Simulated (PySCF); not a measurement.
## Energy and gradient calculation of SnH$_{2}$F$_{2}$

The run: energy and gradient calculation of SnH$_{2}$F$_{2}$. Method and program: HF/STO-3G, RHF (PySCF 2.14.0).

The geometry comes from this level: PBE0-D4/def2-TZVP. Figures and captions count atoms from 1; the log counts them from 0 in places.

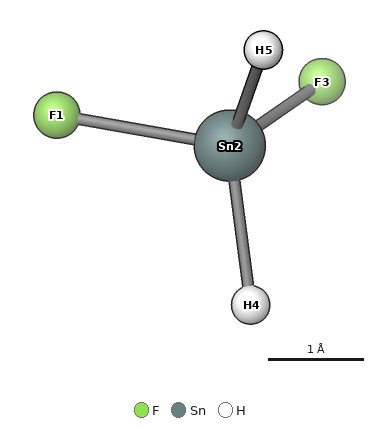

The input geometry (ball-and-stick view, seen at a tilt; atoms are numbered from 1 in the order of the input). Sticks mark near contacts.

**Input (calc.py)**
```python
import pyscf.grad
from pyscf import gto

mol = gto.Mole()
mol.atom = '''
F       -0.343500      -0.356300       1.741400
Sn       0.128900      -0.073200      -0.086200
F       -1.231200       1.110700      -0.712400
H       -0.087400      -1.547100      -0.889100
H        1.583200       0.792100      -0.095000
'''
mol.spin = 0
mol.basis = 'sto-3g'
mol.charge = 0
mol.max_memory = 1860
mol.verbose = 4
mol.build()

mf = mol.RHF()
mf.conv_tol = 1e-10
mf.kernel()
if not mf.converged:
    mf = mf.newton().run(mf.mo_coeff, mf.mo_occ)

e_tot = mf.e_tot
print('E(%s) = %.9f' % ('HF', e_tot))
grad = mf.Gradients().kernel()
mf.analyze()
```

Launched with:
```bash
OMP_NUM_THREADS=1 python calc.py
```

**What the program printed**
```
PySCF version 2.14.0

[INPUT] num. atoms = 5
[INPUT] num. electrons = 70
[INPUT] charge = 0
[INPUT] spin (= nelec alpha-beta = 2S) = 0
[INPUT] symmetry False subgroup None
[INPUT] Mole.unit = angstrom
[INPUT] Symbol           X                Y                Z      unit          X                Y                Z       unit  Magmom
[INPUT]  1 F     -0.343500000000  -0.356300000000   1.741400000000 AA   -0.649120923788  -0.673309418183   3.290769073318 Bohr   0.0
[INPUT]  2 Sn     0.128900000000  -0.073200000000  -0.086200000000 AA    0.243585697456  -0.138327952318  -0.162894391938 Bohr   0.0
[INPUT]  3 F     -1.231200000000   1.110700000000  -0.712400000000 AA   -2.326630804565   2.098918806554  -1.346240891140 Bohr   0.0
[INPUT]  4 H     -0.087400000000  -1.547100000000  -0.889100000000 AA   -0.165162063287  -2.923595287315  -1.680155497351 Bohr   0.0
[INPUT]  5 H      1.583200000000   0.792100000000  -0.095000000000 AA    2.991814400411   1.496852063268  -0.179523981834 Bohr   0.0

nuclear repulsion = 301.844936182807
number of shells = 19
number of NR pGTOs = 117
number of NR cGTOs = 39
basis = sto-3g
ecp = {}

******** <class 'pyscf.scf.hf.RHF'> ********
method = RHF
initial guess = minao
damping factor = 0
level_shift factor = 0
DIIS = <class 'pyscf.scf.diis.CDIIS'>
diis_start_cycle = 1
diis_space = 8
diis_damp = 0
SCF conv_tol = 1e-10
SCF conv_tol_grad = None
SCF max_cycles = 50
direct_scf = True
direct_scf_tol = 1e-13
Set gradient conv threshold to 1e-05
Initial guess from minao.
init E= -6143.12750488663
  HOMO = -0.673333830131319  LUMO = -0.201772168204666  gap/eV = 12.83185
cycle= 1 E= -6160.42366835567  delta_E= -17.3  |g|= 0.442  |ddm|= 2.47
  HOMO = -0.230215503184029  LUMO = 0.332510126171798  gap/eV = 15.31254
cycle= 2 E= -6160.52991243785  delta_E= -0.106  |g|= 0.0809  |ddm|=    1
  HOMO = -0.350446175543566  LUMO = 0.38092976922797  gap/eV = 19.90175
cycle= 3 E= -6160.53421293323  delta_E= -0.0043  |g|= 0.0262  |ddm|= 0.184
  HOMO = -0.349506899631709  LUMO = 0.38226293867756  gap/eV = 19.91247
cycle= 4 E= -6160.53489771269  delta_E= -0.000685  |g|= 0.00629  |ddm|= 0.0866
  HOMO = -0.351143506432306  LUMO = 0.383349817115247  gap/eV = 19.98658
cycle= 5 E= -6160.53493792004  delta_E= -4.02e-05  |g|= 0.000586  |ddm|= 0.0255
  HOMO = -0.351228587571431  LUMO = 0.38338171845698  gap/eV = 19.98976
cycle= 6 E= -6160.53493820505  delta_E= -2.85e-07  |g|= 8.68e-05  |ddm|= 0.00179
  HOMO = -0.351210296770411  LUMO = 0.383374605648522  gap/eV = 19.98907
cycle= 7 E= -6160.53493821292  delta_E= -7.86e-09  |g|= 3.36e-05  |ddm|= 0.000275
  HOMO = -0.351202700405478  LUMO = 0.383378526220165  gap/eV = 19.98897
cycle= 8 E= -6160.53493821438  delta_E= -1.47e-09  |g|= 4.38e-06  |ddm|= 0.000162
  HOMO = -0.351201409866757  LUMO = 0.383378117003045  gap/eV = 19.98893
cycle= 9 E= -6160.53493821441  delta_E= -2.27e-11  |g|= 2.98e-07  |ddm|= 2e-05
  HOMO = -0.351201455429101  LUMO = 0.383378164143339  gap/eV = 19.98893
Extra cycle  E= -6160.53493821441  delta_E= -9.09e-12  |g|= 8.81e-08  |ddm|= 6.5e-07
converged SCF energy = -6160.53493821441
E(HF) = -6160.534938214

******** <class 'pyscf.grad.rhf.Gradients'> for <class 'pyscf.scf.hf.RHF'> ********
unit = Eh/Bohr
--------------- RHF gradients ---------------
         x                y                z
0 F    -0.0026758998    -0.0015496000     0.0101883574
1 Sn     0.0034885775    -0.0017181269    -0.0022659451
2 F    -0.0076261155     0.0066180426    -0.0034550953
3 H    -0.0102159181    -0.0207489916    -0.0087082638
4 H     0.0170293560     0.0173986759     0.0042409467
----------------------------------------------
**** SCF Summaries ****
Total Energy =                       -6160.534938214414979
Nuclear Repulsion Energy =             301.844936182807032
One-electron Energy =                -9128.300991607511605
Two-electron Energy =                 2665.921117210289594
Two-electron Coulomb Energy =         2846.951808480845102
DFT Exchange-Correlation Energy =     -181.030691270555508
HOMO-LUMO gap [eV] =                    19.988929590610425
**** MO energy ****
MO #1   energy= -1029.93679135979  occ= 2
MO #2   energy= -153.567724981939  occ= 2
MO #3   energy= -145.39756577497   occ= 2
MO #4   energy= -145.397477593846  occ= 2
MO #5   energy= -145.397137188791  occ= 2
MO #6   energy= -29.6428232424525  occ= 2
MO #7   energy= -26.6256405865552  occ= 2
MO #8   energy= -26.6253803415498  occ= 2
MO #9   energy= -26.6244725499749  occ= 2
MO #10  energy= -25.7640366653415  occ= 2
MO #11  energy= -25.7639032250391  occ= 2
MO #12  energy= -18.2281492904667  occ= 2
MO #13  energy= -18.2278459265824  occ= 2
MO #14  energy= -18.2272858425308  occ= 2
MO #15  energy= -18.2266166610286  occ= 2
MO #16  energy= -18.2262788353953  occ= 2
MO #17  energy= -4.85069236408498  occ= 2
MO #18  energy= -3.60461994649198  occ= 2
MO #19  energy= -3.60373983375933  occ= 2
MO #20  energy= -3.60100793485083  occ= 2
MO #21  energy= -1.37599537674615  occ= 2
MO #22  energy= -1.37006398736261  occ= 2
MO #23  energy= -0.928775663232998 occ= 2
MO #24  energy= -0.928061912830834 occ= 2
MO #25  energy= -0.923671366644529 occ= 2
MO #26  energy= -0.923144451545826 occ= 2
MO #27  energy= -0.922652697484661 occ= 2
MO #28  energy= -0.556192549222747 occ= 2
MO #29  energy= -0.465174977215944 occ= 2
MO #30  energy= -0.428673825970549 occ= 2
MO #31  energy= -0.412339012155359 occ= 2
MO #32  energy= -0.389406224855681 occ= 2
MO #33  energy= -0.357581231241378 occ= 2
MO #34  energy= -0.357253303919349 occ= 2
MO #35  energy= -0.351201455429101 occ= 2
MO #36  energy= 0.383378164143339  occ= 0
MO #37  energy= 0.389741834512668  occ= 0
MO #38  energy= 0.416529413197971  occ= 0
MO #39  energy= 0.535086922709137  occ= 0
 ** Mulliken pop on meta-lowdin orthogonal AOs  **
 ** Mulliken pop  **
pop of  0 F 1s            1.99997
pop of  0 F 2s            1.91650
pop of  0 F 2px           1.92869
pop of  0 F 2py           1.95453
pop of  0 F 2pz           1.50753
pop of  1 Sn 1s           2.00000
pop of  1 Sn 2s           1.99998
pop of  1 Sn 3s           1.99983
pop of  1 Sn 4s           1.99964
pop of  1 Sn 5s           1.03149
pop of  1 Sn 2px          2.00000
pop of  1 Sn 2py          2.00000
pop of  1 Sn 2pz          2.00000
pop of  1 Sn 3px          1.99997
pop of  1 Sn 3py          1.99996
pop of  1 Sn 3pz          1.99997
pop of  1 Sn 4px          1.99962
pop of  1 Sn 4py          1.99965
pop of  1 Sn 4pz          1.99955
pop of  1 Sn 5px          0.71010
pop of  1 Sn 5py          0.74404
pop of  1 Sn 5pz          0.62212
pop of  1 Sn 3dxy         1.99999
pop of  1 Sn 3dyz         1.99999
pop of  1 Sn 3dz^2        1.99999
pop of  1 Sn 3dxz         2.00000
pop of  1 Sn 3dx2-y2      1.99999
pop of  1 Sn 4dxy         1.98947
pop of  1 Sn 4dyz         1.99420
pop of  1 Sn 4dz^2        1.99173
pop of  1 Sn 4dxz         1.99770
pop of  1 Sn 4dx2-y2      1.99451
pop of  2 F 1s            1.99997
pop of  2 F 2s            1.91652
pop of  2 F 2px           1.70704
pop of  2 F 2py           1.77448
pop of  2 F 2pz           1.90922
pop of  3 H 1s            1.15604
pop of  4 H 1s            1.15604
 ** Mulliken atomic charges  **
charge of    0F =     -0.30723
charge of    1Sn =      0.92653
charge of    2F =     -0.30722
charge of    3H =     -0.15604
charge of    4H =     -0.15604
Dipole moment(X, Y, Z, Debye):  1.68920, -0.83027, -1.10737
```

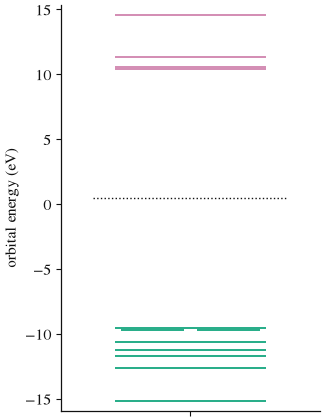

Orbital energies near the frontier; the dotted line parts filled from empty levels, and levels within 0.02 eV of each other stand side by side. Highest filled −9.56 eV, lowest empty 10.43 eV, 19.99 eV apart.

**Summary**

```json
{"quantity": "outcome", "value": "converged"}
{"quantity": "total energy", "value": "−6160.534938 hartree"}
{"quantity": "basis functions", "value": "39"}
{"quantity": "largest force", "value": "1.271 eV/Å"}
{"quantity": "HOMO", "value": "−9.56 eV"}
{"quantity": "LUMO", "value": "10.43 eV"}
{"quantity": "dipole moment", "value": "2.18 D"}
{"quantity": "hardware", "value": "1 thread of Intel Xeon (Sapphire Rapids), 16 GiB of memory available, shared host"}
{"quantity": "wall time", "value": "2 s"}
{"quantity": "peak memory", "value": "0.13 GiB"}
```

**Notes**

Further notes kept with the run: no relativistic term for heavy atoms.
